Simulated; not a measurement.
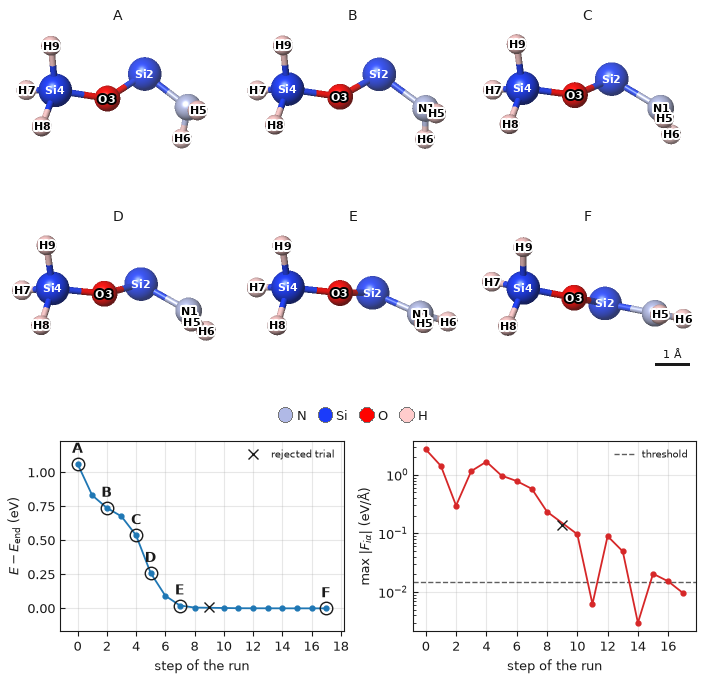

Frames of a relaxation of Si2NH5O, marked on the history of the run. A ball-and-stick model, seen at a tilt.

The run was meant to prepare an end point of a later path (inversion) calculation, from a guessed geometry; whether the relaxed structure still is that end point isn't judged here.

Method: RKS B3LYP-D4/def2-SVP.

Input
```yaml
crystal:
  periodic: [false, false, false]
  atoms:
    - { symbol: "N", position_ang: [-0.8457, 2.157, -0.8335] }
    - { symbol: Si, position_ang: [-0.9433, 1.1436, 0.4827] }
    - { symbol: O, position_ang: [0.0051, -0.0993, 0.004] }
    - { symbol: Si, position_ang: [0.6659, -1.5335, 0.6152] }
    - { symbol: H, position_ang: [0.0751, 2.4503, -1.0536] }
    - { symbol: H, position_ang: [-1.1976, 1.7179, -1.6806] }
    - { symbol: H, position_ang: [-0.5356, -2.4273, 0.9145] }
    - { symbol: H, position_ang: [1.519, -2.1745, -0.3827] }
    - { symbol: H, position_ang: [1.3456, -1.2804, 1.9169] }
basis:
  gaussian: { orbitals: def2-SVP }
hamiltonian:
  xc: b3lyp
  dispersion: d4
relax:
  f_tol: 0.015
  max_steps: 40
```

Command:
```bash
dft run input.yaml --threads 1 --pin off --max-ram 2048MiB --backend cpu --events-out ev --progress --plain --runs-dir out
```

> Describe the path.

The atom that moves furthest after the best rigid fit is H6 (1.15 Å). Largest moves by element: H 1.15 Å, Si 1.02 Å, N 0.20 Å, O 0.11 Å. Some distances before and after: N1–Si2 1.664 → 1.721 Å, Si2–O3 1.635 → 1.689 Å, Si4–H7 1.527 → 1.494 Å, O3–Si4 1.693 → 1.662 Å. Among the angles between lasting bonds that change: Si2–N1–H6 112.1° → 122.6°, Si2–N1–H5 114.2° → 124.6°, H5–N1–H6 105.3° → 112.8°. Among other motions, groups turn about O3–Si4 by about 65°. The energy falls by 1.063 eV in 16 accepted moves (17 points after the start). The largest force component goes from 2.7 to 0.0095 eV/Å. The line search rejected the trial step at point 9 of the run, counted from 0. The forces were under the threshold at step 11 (counted from 0), but the run went on from there. From step 0 to 2: H6 moves most (0.28 Å), energy −0.324 eV. From step 2 to 4: H6 moves most (0.39 Å), energy −0.202 eV. From step 4 to 5: H6 moves most (0.20 Å), energy −0.278 eV. From step 5 to 7: H6 moves most (0.36 Å), energy −0.239 eV. From step 7 to 17: Si2 moves most (0.32 Å), energy −0.021 eV.

The B3LYP-D4/def2-SVP relaxation behind this (9 atoms in its input) took 60 s (wall time) on one thread of Arm Neoverse V1. The host was shared, so the time is rough. The program was a development build.
